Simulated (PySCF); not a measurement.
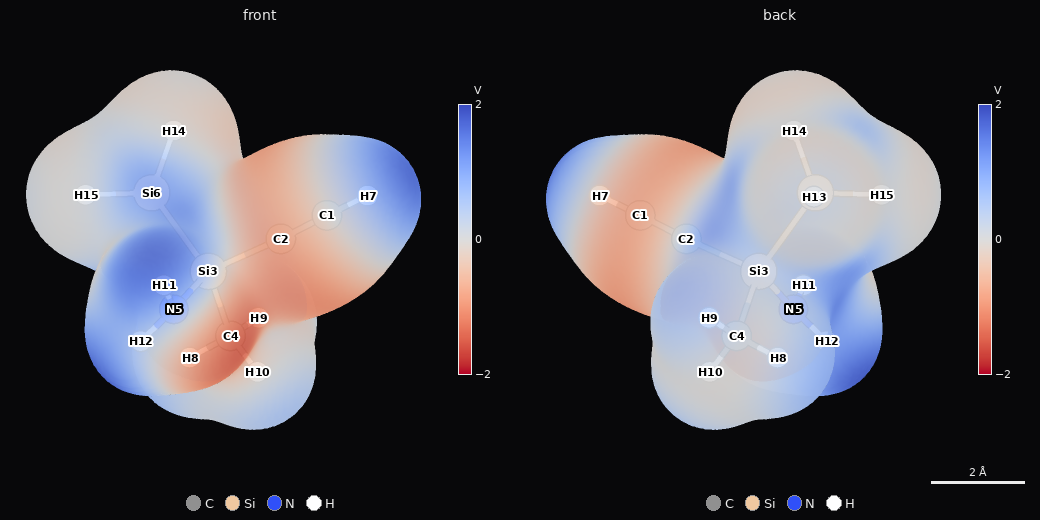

C3H9NSi2. The molecular electrostatic potential painted on the density surface at 0.002 e/bohr³, seen from the front and from behind; the colour scale runs from red (negative) to blue (positive).

Geometry: GFN2-xTB.

Theory: wB97X-D/def2-SVPD, SCF density, gas phase (PySCF).

Input file:

```
{"job": {"kind": "uv", "xc": "wB97X-D", "basis": "def2-SVPD", "nstates": 8, "ntriplets": 3}, "charge": 0, "multiplicity": 1}
C      2.291828    -0.881922    -1.760759
C      1.444358    -0.428074    -1.038949
Si     0.069493     0.217644     0.036867
C      0.506318    -0.142961     1.855412
N      0.211866     1.939218    -0.121379
Si    -1.950109    -0.748030    -0.591253
H      3.046892    -1.268228    -2.384581
H     -0.250914     0.248968     2.529260
H      0.580212    -1.211788     2.031583
H      1.456926     0.303420     2.129599
H      0.157393     2.357390    -1.035553
H     -0.230974     2.536203     0.557595
H     -2.439770    -1.732883     0.380419
H     -1.875383    -1.430711    -1.886373
H     -3.022551     0.249744    -0.723800
```

Launched as:

```sh
OMP_NUM_THREADS=1 python probes_run.py task.json out
```

Describe the electrostatic potential map.

The most negative region (about −1.4 V) lies over N5, the most positive (about +1.7 V) over H7, H11 and H12. N5 is a likely acceptor of a hydrogen bond.

What dipole moment does the calculation give?

Its dipole moment is 0.81 D.

The TDDFT wB97X-D/def2-SVPD run behind this (15 atoms in its input) took 74 s of wall time on one thread of Arm Neoverse N1, with a peak memory of 0.85 GiB. The host was shared with other jobs.
